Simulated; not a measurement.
# How methods differ on SiSe (SMILES [Si][Se])

SiSe has 2 atoms, charge 0, and is taken as a singlet. SMILES: `[Si][Se]`. Geometry: a GFN2-xTB relaxation, a rough one for these elements and not checked as a minimum.

```xyz
2

Si    0.0000    0.0000    0.0000
Se    0.0000    0.0000    2.1245
```

Each level gives the energy change with the Si1–Se2 bond stretched from 2.125 to 5.154 Å (eV). The values are calculated.

| level | kind | program | value (eV) | less FCI/STO-3G | CPU time (all runs) |
| --- | --- | --- | --- | --- | --- |
| r2SCAN/STO-3G (restricted) | meta-GGA | unnamed code | 9.51 | +3.29 | 41 s |
| B3LYP/STO-3G (restricted) | global hybrid | unnamed code | 9.87 | +3.65 | 13 s |
| BHLYP/STO-3G (restricted) | global hybrid | unnamed code | 9.71 | +3.49 | 3.2 s |
| CAM-B3LYP/STO-3G (restricted) | range-separated hybrid | unnamed code | 9.98 | +3.76 | 3.5 s |
| wB97M-V/STO-3G (restricted) | range-separated hybrid | unnamed code | 10.07 | +3.85 | 34 s |
| wB97X/STO-3G (restricted) | range-separated hybrid | unnamed code | 10.04 | +3.82 | 16 s |
| CCSD(T)/STO-3G (unrestricted) | coupled cluster or CI | unnamed code | 6.20 | -0.02 | 3.7 s |
| FCI/STO-3G | exact in the basis | unnamed code | 6.22 | 0.00 | 6.2 s |

FCI/STO-3G is exact within its basis and frozen core, so for wave-function methods in that basis the difference is their error; functionals converge differently with the basis, so for them it is only a difference. All-electron rows without a relativistic Hamiltonian named are non-relativistic. The first shape isn't each level's own minimum. The values span 6.20 to 10.07 eV. Spin contamination of the reference (⟨S²⟩ at least 0.1 too high) touches CCSD(T)/STO-3G. All rows use very small basis sets, so none should be taken for the real molecule's value. In the correlated wave-function rows the outer d shell of Se is correlated, in sets not made for it. In so small a basis fixed costs decide the times, and correlated methods can beat functionals. CPU times are rough (shared hosts).

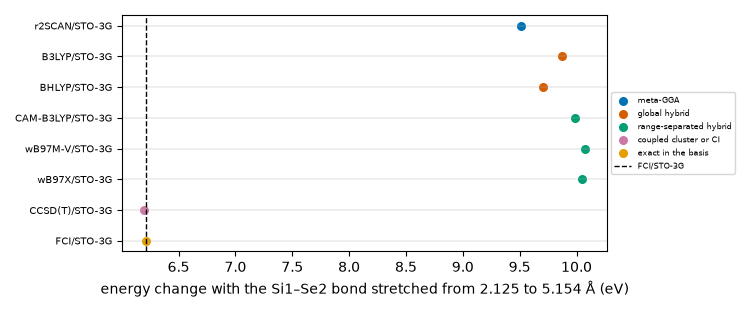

The values of the table, level by level.
